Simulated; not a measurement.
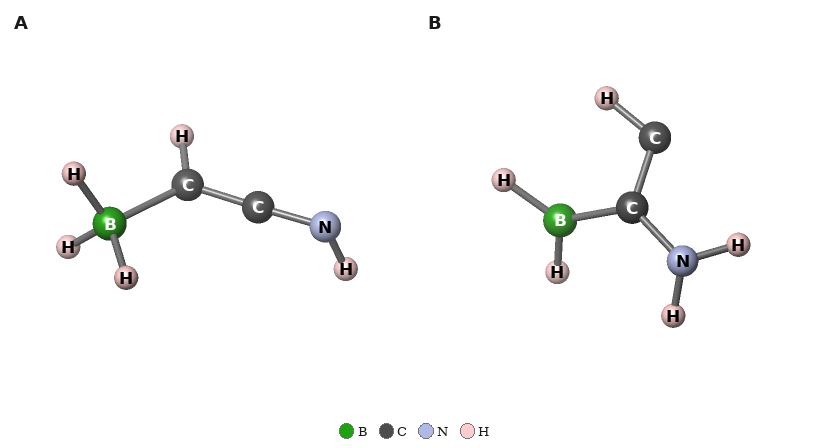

2 stationary structures of one formula. The species has charge −1 and is a spin singlet. Geometries: PBE0-D4/def2-TZVPD. Electronic energies: PBE0-D4/def2-TZVPD, without zero-point energy. No frequency run is at hand to confirm each as a minimum. Each is one conformer, not always the lowest.

**Which is lowest in energy, and by how much?**

A is lowest; B lies 37.6 kcal/mol above it.

Give E(B) − E(A) in kcal/mol at these levels too: PBE-D4/def2-TZVPPD; B3LYP-D4/def2-TZVPPD; ωB97M-V/def2-TZVPPD; r2SCAN-D4/def2-TZVPPD; PBE0-D4/def2-TZVPPD; PBE0-D4/def2-TZVPD.

```csv
level,E(B) − E(A) (kcal/mol)
PBE-D4/def2-TZVPPD,+36.6
B3LYP-D4/def2-TZVPPD,+38.1
ωB97M-V/def2-TZVPPD,+37.7
r2SCAN-D4/def2-TZVPPD,+38.1
PBE0-D4/def2-TZVPPD,+37.2
PBE0-D4/def2-TZVPD,+37.6
```

Time and hardware: 12 timed runs behind this (inputs of 9 atoms) took 2.9 to 60 s of wall time each (median 5 s), on 2 threads of Arm Neoverse V1. The hosts were shared, so the times are rough. The program was a development build.
